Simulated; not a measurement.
**TiSi16: molecular dynamics (part 1 of 3)**

- system: TiSi16 (defect cell, 17 atoms in the cell)
- method: DFT PBE, scalar-relativistic, plane waves, PAW, PAW set soft_1, no spin polarisation

One setting was made poor on purpose. It belongs to a series of runs on one base structure; here: dynamics from the last frame of the run before. Figures and captions count atoms from 1; the log counts them from 0 in places.

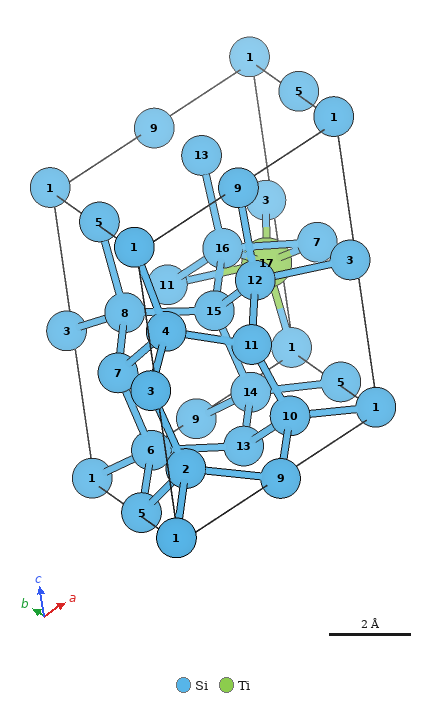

*The starting structure (ball-and-stick view of the cell of the calculation, seen slightly off an axis; atoms are numbered from 1 in the order of the input). An atom can appear more than once, as a periodic image.*

Near neighbours in the periodic cell (some may lie outside the picture): Si has 4 Si at 2.20 to 2.62 Å and 1 Ti at 2.32 to 2.84 Å; Si has 4 Si at 2.18 to 2.43 Å; Ti has 10 Si at 2.32 to 2.84 Å.

Summary:

```tsv
quantity	value
outcome	finished
mean temperature over the second half	723 K
trajectory	200 steps, 1600 fs
ensemble	nve
temperature in the input	840.0 K
time step	8 fs
electrons treated	76
potential energy (free energy of the electrons) (last step)	−12668.7792 eV
Fermi energy (last step)	7.548 eV
largest force (length of the vector) (last step)	2.516 eV/Å
hardware	1 thread of Arm Neoverse V1, 24 GiB of memory available, shared host
wall time	25 min
peak memory	0.61 GiB
```

The time step is long for the lightest atoms at this temperature, so the integration is inaccurate. The input asks for low accuracy. The k-point mesh is coarse for a cell of this size, so the results may not be converged.

Input file:
```yaml
accuracy: low
crystal:
  lattice:
    - [0.0, 5.43, 5.43]
    - [5.43, 0.0, 5.43]
    - [5.43, 5.43, 0.0]
  atoms:
    - { symbol: Si, position: [-0.00711568, 0.00166919, 0.02117471] }
    - { symbol: Si, position: [0.12769609, 0.13340618, 0.17206092] }
    - { symbol: Si, position: [-0.02554389, 0.0064976, 0.53520653] }
    - { symbol: Si, position: [0.11711487, 0.10054981, 0.65550395] }
    - { symbol: Si, position: [0.0215695, 0.49868707, -0.00686425] }
    - { symbol: Si, position: [0.15047635, 0.62050728, 0.12441007] }
    - { symbol: Si, position: [-0.00750154, 0.45906106, 0.49500221] }
    - { symbol: Si, position: [0.12200099, 0.62851414, 0.60912984] }
    - { symbol: Si, position: [0.50962647, 0.00302091, -0.00690527] }
    - { symbol: Si, position: [0.63685713, 0.12441038, 0.12614396] }
    - { symbol: Si, position: [0.46865009, 0.01089196, 0.47063278] }
    - { symbol: Si, position: [0.57671188, 0.1503726, 0.61457566] }
    - { symbol: Si, position: [0.53739925, 0.50953132, -0.01213476] }
    - { symbol: Si, position: [0.64953573, 0.6362599, 0.09674925] }
    - { symbol: Si, position: [0.49138137, 0.50476427, 0.47536387] }
    - { symbol: Si, position: [0.61593787, 0.63473096, 0.60715124] }
    - { symbol: Ti, position: [0.88575254, 0.85953403, 0.39020922] }
basis:
  ecutwfc: 420.0
kpoints:
  mp_grid: { grid: [2, 2, 2] }
hamiltonian:
  xc: pbe
  pseudopotentials: { kind: paw, paw: { folder: soft_1 } }
scf:
  occupations: { method: fermi_dirac, width: 0.05 }
  lower_state_search: "off"
  max_iter: 72
md:
  timestep: 8
  n_steps: 200
  ensemble: nve
  temperature: 840.0
  initial_velocities: maxwell_boltzmann
  seed: 254034
```

Command:
```bash
dft run input.yaml --threads 1 --pin off --max-ram 3072MiB --backend cpu --events-out ev --progress --plain --runs-dir out
```

What the program printed:
```
Warning: md: disabling space-group detection — thermal motion breaks the input geometry's symmetry, so no spatial operation reduces the k-mesh or symmetrises the density; time reversal is kept, so that k and −k are solved as one point where they differ and the mesh holds both, and exact exchange and, on two spinor components, a DFT+U term hold to it where the run has them: on two components no moment then forms, and a state that bears one, which a typed moment (crystal.atoms[].spin; refused beside efield: under a hybrid functional) reaches, can lie lower, under hf by electronvolts; crystal.symmetry.detect: false (a key that needs symmetry detection or time reversal refuses this as the deck is read) with time_reversal: false beside it drops time reversal too
Engine: dft, aarch64-unknown-linux-gnu
Pseudopotentials: kind: paw
Pseudopotential: Si, paw, valence charge 4, recommended cutoff 420 eV (normal), [file]
Pseudopotential: Ti, paw, valence charge 12, recommended cutoff 420 eV (normal), [file]
Functional definition: PBE
  parameter kappa = 0.804
  parameter beta = 0.06672455060314922
  exchange = pbe_x(kappa = kappa, mu = beta*pi^2/3)
  correlation = pbe_c(beta = beta)
Crystal: 17 atoms, lattice volume = 320.206 Å³
Basis set: ecut = 420 eV, 6231 PW (Γ), exchange–correlation on 108×108×108 points (8 copies of the dense FFT grid, shifted against one another)
Bands: 55, of which v1, the nominal top of the filled ones, is band 38 counted from 1 (37 counted from 0)
Symmetry: 1 space group operations
k-points: 8
Non-local potential: Si, projectors of the file, l = 0: 2, l = 1: 2, l = 2: 1
Non-local potential: Ti, projectors of the file, l = 0: 3, l = 1: 2, l = 2: 3, l = 3: 1
PAW form: soft (Blöchl's): semilocal exchange-correlation on the pseudo side does not see the compensation charge
PAW one-centre angular grid: Si, 110 points (default); XC on 64 Gauss nodes
PAW one-centre angular grid: Ti, 590 points (default); XC on 64 Gauss nodes
Initial density: superposition of atomic densities (chi_scale 0.1, normalization cell, long waves kept (reshape's long-wave potential 0.02 eV rms))
Initial wavefunctions: pseudopotential atomic-orbital guess
Functional: x = pbe(κ = 0.804, μ = 0.2195149727645171), c = pbe(β = 0.06672455060314922)
SCF iter   1: F=—  HF=-12675.369080 eV  |F-HF|=—  |Δ(HF+E_count)|=         —  Δρ=9.58e-2  dr2=7.86e1  ethr=3.10e-3  ⟨swp⟩=7.6  Hψ=2303  notcnv=0  defer=30
preconditioner: auto → Kerker (q_TF=auto, 2.147 Å⁻¹)  [metal: Δε(μ)=0.058 eV  Ē_g=7.459 eV  σ=0.050 eV  W_gap=0.28  n_scr=58 (ndim 8)  ℏωp=17.1 eV  f_vac=0.000  D(μ)=5.87/eV (n_scr^D=26)]
SCF iter   2: F=—  HF=-12670.770572 eV  |F-HF|=—  |Δ(HF+E_count)|=    4.60e0  Δρ=4.42e-2  dr2=1.86e1  ethr=3.10e-3  ⟨swp⟩=4.4  Hψ=987  notcnv=0  defer=46
SCF iter   3: F=—  HF=-12668.847573 eV  |F-HF|=—  |Δ(HF+E_count)|=    1.92e0  Δρ=8.11e-3  dr2=4.44e-1  ethr=3.10e-3  ⟨swp⟩=3.2  Hψ=824  notcnv=0  defer=47
SCF iter   4: F=—  HF=-12668.810333 eV  |F-HF|=—  |Δ(HF+E_count)|=   3.72e-2  Δρ=2.78e-3  dr2=5.85e-2  ethr=5.85e-4  ⟨swp⟩=3.0  Hψ=578  notcnv=0  defer=46
SCF iter   5: F=—  HF=-12668.813463 eV  |F-HF|=—  |Δ(HF+E_count)|=   3.13e-3  Δρ=7.59e-4  dr2=3.69e-3  ethr=7.70e-5  ⟨swp⟩=3.0  Hψ=756  notcnv=0  defer=46
SCF iter   6: F=—  HF=-12668.814313 eV  |F-HF|=—  |Δ(HF+E_count)|=   8.50e-4  Δρ=2.67e-4  dr2=3.53e-4  ethr=4.86e-6  ⟨swp⟩=2.9  Hψ=720  notcnv=0  defer=46
SCF iter   7: F=—  HF=-12668.814394 eV  |F-HF|=—  |Δ(HF+E_count)|=   8.04e-5  Δρ=7.44e-5  dr2=3.28e-5  ethr=4.65e-7  ⟨swp⟩=2.6  Hψ=759  notcnv=0  defer=46
SCF iter   8: F=—  HF=-12668.814410 eV  |F-HF|=—  |Δ(HF+E_count)|=   1.60e-5  Δρ=2.42e-5  dr2=4.26e-6  ethr=4.31e-8  ⟨swp⟩=2.4  Hψ=646  notcnv=0  defer=46
SCF iter   9: F=—  HF=-12668.814373 eV  |F-HF|=—  |Δ(HF+E_count)|=   3.66e-5  Δρ=7.13e-6  dr2=2.37e-7  ethr=5.61e-9  ⟨swp⟩=2.0  Hψ=680  notcnv=0  defer=46
SCF iter  10: F=—  HF=-12668.814373 eV  |F-HF|=—  |Δ(HF+E_count)|=   1.20e-7  Δρ=2.32e-6  dr2=2.05e-8  ethr=3.12e-10  ⟨swp⟩=2.0  Hψ=694  notcnv=0  defer=46
SCF iter  11: F=-12668.814373 eV  HF=-12668.814373 eV  |F-HF|=3.22e-10  |Δ(HF+E_count)|=   6.42e-9  Δρ=7.02e-7  dr2=2.68e-9  ethr=2.24e-11  ⟨swp⟩=4.6  Hψ=1351  notcnv=0
SCF 1 converged in 11 iterations: F = -12668.814373 eV  dr2 = 2.68e-9
  greatest PAW one-centre occupation: 0.999 electrons in one spin orbital (limit 2), on the Ti atom at site 16 (counted from 0), in its partial waves of l = 0
md step     0: t =     0.00 fs  T =   840.0 K  F+E_penalty+E_count = -12668.81437345 eV  E_kin = 1.737254 eV  conserved = -12667.07711907 eV  (11 SCF iters)
Initial density: handed on by an earlier stage of this run
Initial wavefunctions: those handed on with the density
iter 1 solved again at ethr=3.52e-4 eV; its pass at ethr=3.10e-3 eV (dr2=2.67e-1 eV) is discarded
SCF iter   1: F=—  HF=-12668.784323 eV  |F-HF|=—  |Δ(HF+E_count)|=         —  Δρ=6.85e-3  dr2=2.79e-1  ethr=3.52e-4  ⟨swp⟩=3.8  Hψ=2612  notcnv=0
preconditioner: auto → Kerker (q_TF=auto, 2.147 Å⁻¹)  [metal: Δε(μ)=0.035 eV  Ē_g=7.456 eV  σ=0.050 eV  W_gap=0.17  n_scr=58 (ndim 8)  ℏωp=17.1 eV  f_vac=0.000  D(μ)=8.13/eV (n_scr^D=58)]
SCF iter   2: F=—  HF=-12668.749485 eV  |F-HF|=—  |Δ(HF+E_count)|=   3.48e-2  Δρ=3.87e-3  dr2=8.66e-2  ethr=3.52e-4  ⟨swp⟩=1.5  Hψ=445  notcnv=0
SCF iter   3: F=—  HF=-12668.735006 eV  |F-HF|=—  |Δ(HF+E_count)|=   1.45e-2  Δρ=3.98e-4  dr2=6.25e-4  ethr=1.14e-4  ⟨swp⟩=3.5  Hψ=779  notcnv=0
SCF iter   4: F=—  HF=-12668.735040 eV  |F-HF|=—  |Δ(HF+E_count)|=   3.36e-5  Δρ=1.03e-4  dr2=8.55e-5  ethr=8.22e-7  ⟨swp⟩=2.0  Hψ=708  notcnv=0
SCF iter   5: F=—  HF=-12668.735040 eV  |F-HF|=—  |Δ(HF+E_count)|=   2.18e-7  Δρ=3.02e-5  dr2=8.80e-6  ethr=1.13e-7  ⟨swp⟩=2.1  Hψ=723  notcnv=0
SCF iter   6: F=—  HF=-12668.735005 eV  |F-HF|=—  |Δ(HF+E_count)|=   3.43e-5  Δρ=1.23e-5  dr2=6.56e-7  ethr=1.16e-8  ⟨swp⟩=2.8  Hψ=788  notcnv=0
SCF iter   7: F=—  HF=-12668.735005 eV  |F-HF|=—  |Δ(HF+E_count)|=   6.49e-8  Δρ=3.01e-6  dr2=4.28e-8  ethr=8.63e-10  ⟨swp⟩=2.0  Hψ=739  notcnv=0
SCF iter   8: F=-12668.735005 eV  HF=-12668.735005 eV  |F-HF|=6.22e-10  |Δ(HF+E_count)|=   1.96e-8  Δρ=8.26e-7  dr2=3.47e-9  ethr=2.24e-11  ⟨swp⟩=5.0  Hψ=1377  notcnv=0
SCF 2 converged in 8 iterations: F = -12668.735005 eV  dr2 = 3.47e-9
md step     1: t =     8.00 fs  T =   797.6 K  F+E_penalty+E_count = -12668.73500527 eV  E_kin = 1.649473 eV  conserved = -12667.08553245 eV  (8 SCF iters)
[... from here on the SCF iterations and repeated set-up lines of each step are left out, up to the last step ...]
md step     2: t =    16.00 fs  T =   772.1 K  F+E_penalty+E_count = -12668.68343692 eV  E_kin = 1.596921 eV  conserved = -12667.08651603 eV  (8 SCF iters)
md step     3: t =    24.00 fs  T =   743.2 K  F+E_penalty+E_count = -12668.62036381 eV  E_kin = 1.537004 eV  conserved = -12667.08336013 eV  (8 SCF iters)
md step     4: t =    32.00 fs  T =   712.1 K  F+E_penalty+E_count = -12668.56150282 eV  E_kin = 1.472775 eV  conserved = -12667.08872824 eV  (8 SCF iters)
md step     5: t =    40.00 fs  T =   665.5 K  F+E_penalty+E_count = -12668.45448752 eV  E_kin = 1.376434 eV  conserved = -12667.07805382 eV  (6 SCF iters)
md step     6: t =    48.00 fs  T =   654.9 K  F+E_penalty+E_count = -12668.43112555 eV  E_kin = 1.354342 eV  conserved = -12667.07678381 eV  (7 SCF iters)
md step     7: t =    56.00 fs  T =   686.9 K  F+E_penalty+E_count = -12668.51627326 eV  E_kin = 1.420642 eV  conserved = -12667.09563148 eV  (7 SCF iters)
md step     8: t =    64.00 fs  T =   680.6 K  F+E_penalty+E_count = -12668.50122366 eV  E_kin = 1.407615 eV  conserved = -12667.09360849 eV  (7 SCF iters)
md step     9: t =    72.00 fs  T =   640.7 K  F+E_penalty+E_count = -12668.40263784 eV  E_kin = 1.324998 eV  conserved = -12667.07764000 eV  (7 SCF iters)
md step    10: t =    80.00 fs  T =   659.3 K  F+E_penalty+E_count = -12668.44003789 eV  E_kin = 1.363599 eV  conserved = -12667.07643848 eV  (8 SCF iters)
md step    11: t =    88.00 fs  T =   719.9 K  F+E_penalty+E_count = -12668.58641203 eV  E_kin = 1.488917 eV  conserved = -12667.09749528 eV  (8 SCF iters)
md step    12: t =    96.00 fs  T =   699.3 K  F+E_penalty+E_count = -12668.53798167 eV  E_kin = 1.446309 eV  conserved = -12667.09167272 eV  (7 SCF iters)
md step    13: t =   104.00 fs  T =   625.0 K  F+E_penalty+E_count = -12668.35864851 eV  E_kin = 1.292682 eV  conserved = -12667.06596670 eV  (8 SCF iters)
md step    14: t =   112.00 fs  T =   639.4 K  F+E_penalty+E_count = -12668.39711968 eV  E_kin = 1.322352 eV  conserved = -12667.07476730 eV  (7 SCF iters)
md step    15: t =   120.00 fs  T =   716.8 K  F+E_penalty+E_count = -12668.57752263 eV  E_kin = 1.482472 eV  conserved = -12667.09505079 eV  (7 SCF iters)
md step    16: t =   128.00 fs  T =   780.1 K  F+E_penalty+E_count = -12668.69670305 eV  E_kin = 1.613378 eV  conserved = -12667.08332546 eV  (8 SCF iters)
md step    17: t =   136.00 fs  T =   831.2 K  F+E_penalty+E_count = -12668.83331576 eV  E_kin = 1.719019 eV  conserved = -12667.11429708 eV  (8 SCF iters)
md step    18: t =   144.00 fs  T =   775.8 K  F+E_penalty+E_count = -12668.69118163 eV  E_kin = 1.604498 eV  conserved = -12667.08668343 eV  (8 SCF iters)
md step    19: t =   152.00 fs  T =   717.7 K  F+E_penalty+E_count = -12668.56047407 eV  E_kin = 1.484231 eV  conserved = -12667.07624314 eV  (8 SCF iters)
md step    20: t =   160.00 fs  T =   711.6 K  F+E_penalty+E_count = -12668.56776927 eV  E_kin = 1.471706 eV  conserved = -12667.09606366 eV  (8 SCF iters)
md step    21: t =   168.00 fs  T =   697.3 K  F+E_penalty+E_count = -12668.51295396 eV  E_kin = 1.442158 eV  conserved = -12667.07079631 eV  (8 SCF iters)
md step    22: t =   176.00 fs  T =   775.9 K  F+E_penalty+E_count = -12668.67995493 eV  E_kin = 1.604649 eV  conserved = -12667.07530637 eV  (8 SCF iters)
md step    23: t =   184.00 fs  T =   919.2 K  F+E_penalty+E_count = -12669.01621179 eV  E_kin = 1.901055 eV  conserved = -12667.11515709 eV  (8 SCF iters)
md step    24: t =   192.00 fs  T =   877.6 K  F+E_penalty+E_count = -12668.95139692 eV  E_kin = 1.814974 eV  conserved = -12667.13642253 eV  (7 SCF iters)
md step    25: t =   200.00 fs  T =   596.1 K  F+E_penalty+E_count = -12668.28898541 eV  E_kin = 1.232817 eV  conserved = -12667.05616875 eV  (7 SCF iters)
md step    26: t =   208.00 fs  T =   515.2 K  F+E_penalty+E_count = -12668.11085816 eV  E_kin = 1.065465 eV  conserved = -12667.04539285 eV  (8 SCF iters)
md step    27: t =   216.00 fs  T =   713.6 K  F+E_penalty+E_count = -12668.58512354 eV  E_kin = 1.475787 eV  conserved = -12667.10933694 eV  (8 SCF iters)
md step    28: t =   224.00 fs  T =   830.0 K  F+E_penalty+E_count = -12668.81857412 eV  E_kin = 1.716516 eV  conserved = -12667.10205860 eV  (8 SCF iters)
md step    29: t =   232.00 fs  T =   830.3 K  F+E_penalty+E_count = -12668.80499730 eV  E_kin = 1.717178 eV  conserved = -12667.08781886 eV  (8 SCF iters)
md step    30: t =   240.00 fs  T =   779.9 K  F+E_penalty+E_count = -12668.72606801 eV  E_kin = 1.612898 eV  conserved = -12667.11317000 eV  (8 SCF iters)
md step    31: t =   248.00 fs  T =   606.7 K  F+E_penalty+E_count = -12668.34819445 eV  E_kin = 1.254718 eV  conserved = -12667.09347694 eV  (8 SCF iters)
md step    32: t =   256.00 fs  T =   463.3 K  F+E_penalty+E_count = -12668.00056769 eV  E_kin = 0.958164 eV  conserved = -12667.04240355 eV  (7 SCF iters)
md step    33: t =   264.00 fs  T =   607.9 K  F+E_penalty+E_count = -12668.33484590 eV  E_kin = 1.257224 eV  conserved = -12667.07762152 eV  (7 SCF iters)
md step    34: t =   272.00 fs  T =   837.3 K  F+E_penalty+E_count = -12668.86139098 eV  E_kin = 1.731701 eV  conserved = -12667.12968959 eV  (8 SCF iters)
md step    35: t =   280.00 fs  T =   815.8 K  F+E_penalty+E_count = -12668.79787347 eV  E_kin = 1.687156 eV  conserved = -12667.11071709 eV  (7 SCF iters)
md step    36: t =   288.00 fs  T =   636.3 K  F+E_penalty+E_count = -12668.37983516 eV  E_kin = 1.315960 eV  conserved = -12667.06387535 eV  (7 SCF iters)
md step    37: t =   296.00 fs  T =   573.5 K  F+E_penalty+E_count = -12668.25748880 eV  E_kin = 1.186086 eV  conserved = -12667.07140248 eV  (8 SCF iters)
md step    38: t =   304.00 fs  T =   649.0 K  F+E_penalty+E_count = -12668.42240126 eV  E_kin = 1.342268 eV  conserved = -12667.08013321 eV  (7 SCF iters)
md step    39: t =   312.00 fs  T =   772.6 K  F+E_penalty+E_count = -12668.70168796 eV  E_kin = 1.597884 eV  conserved = -12667.10380426 eV  (7 SCF iters)
md step    40: t =   320.00 fs  T =   787.9 K  F+E_penalty+E_count = -12668.74069317 eV  E_kin = 1.629482 eV  conserved = -12667.11121140 eV  (8 SCF iters)
md step    41: t =   328.00 fs  T =   687.7 K  F+E_penalty+E_count = -12668.48297606 eV  E_kin = 1.422304 eV  conserved = -12667.06067249 eV  (8 SCF iters)
md step    42: t =   336.00 fs  T =   740.6 K  F+E_penalty+E_count = -12668.59796455 eV  E_kin = 1.531693 eV  conserved = -12667.06627116 eV  (8 SCF iters)
md step    43: t =   344.00 fs  T =   918.6 K  F+E_penalty+E_count = -12669.01026110 eV  E_kin = 1.899807 eV  conserved = -12667.11045444 eV  (8 SCF iters)
md step    44: t =   352.00 fs  T =   951.9 K  F+E_penalty+E_count = -12669.08603885 eV  E_kin = 1.968677 eV  conserved = -12667.11736172 eV  (8 SCF iters)
md step    45: t =   360.00 fs  T =   772.5 K  F+E_penalty+E_count = -12668.68169075 eV  E_kin = 1.597679 eV  conserved = -12667.08401179 eV  (7 SCF iters)
md step    46: t =   368.00 fs  T =   598.7 K  F+E_penalty+E_count = -12668.28419842 eV  E_kin = 1.238146 eV  conserved = -12667.04605206 eV  (7 SCF iters)
md step    47: t =   376.00 fs  T =   639.9 K  F+E_penalty+E_count = -12668.39633247 eV  E_kin = 1.323317 eV  conserved = -12667.07301582 eV  (7 SCF iters)
md step    48: t =   384.00 fs  T =   777.3 K  F+E_penalty+E_count = -12668.70257955 eV  E_kin = 1.607569 eV  conserved = -12667.09501026 eV  (7 SCF iters)
```
